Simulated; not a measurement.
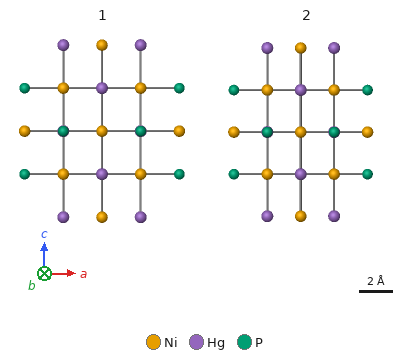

Two geometries of a crystal of NiHgP (a generated structure, set up in Immm) (coarse preliminary run), drawn at one scale. One is the start of a relaxation, the other its converged end. A ball-and-stick model of the conventional cell (2 times the calculation's cell), seen along the b axis. Lengths and directions refer to the drawn axes.

The calculation used an electronic-structure code, DFT PBE, scalar-relativistic, plane waves, PAW. Set-up: plane-wave cutoff 420 eV; k-point mesh 6 × 6 × 6; occupations gaussian; smearing width 0.1 eV; collinear spin; cell and atoms relaxed; force threshold 0.04 eV/Å; at most 70 steps.

**Which geometry has the lower energy?**

Structure 2 is the relaxed one. The atoms keep their places relative to the cell (all moves are under 0.005 Å). The volume changes by −12.2 %, with a 4.818 → 4.161 Å (−13.6 %), b 5.335 → 5.550 Å (+4.0 %), c 5.358 → 5.238 Å (−2.2 %). Near-neighbour distances that change, for instance: Ni–P 2.409 → 2.081 Å, Hg–P 2.668 → 2.775 Å, Hg–Ni 2.679 → 2.619 Å. The space group stays Immm (No. 71). Over 4 accepted moves (5 points after the start) the energy falls by 276 meV per atom. All forces vanish by symmetry, so only the cell relaxes. Pressure: −8.96 GPa at the start and 0.00 GPa at the end. At 1 point the geometry stayed and the basis and grid were re-selected for the new cell (energy shift of 0.7 meV per atom at most each time). The program noted that the starting moments weren't kept. Cost: 93 s on 1 thread of Arm Neoverse V1 (shared host), peak memory 0.45 GiB.
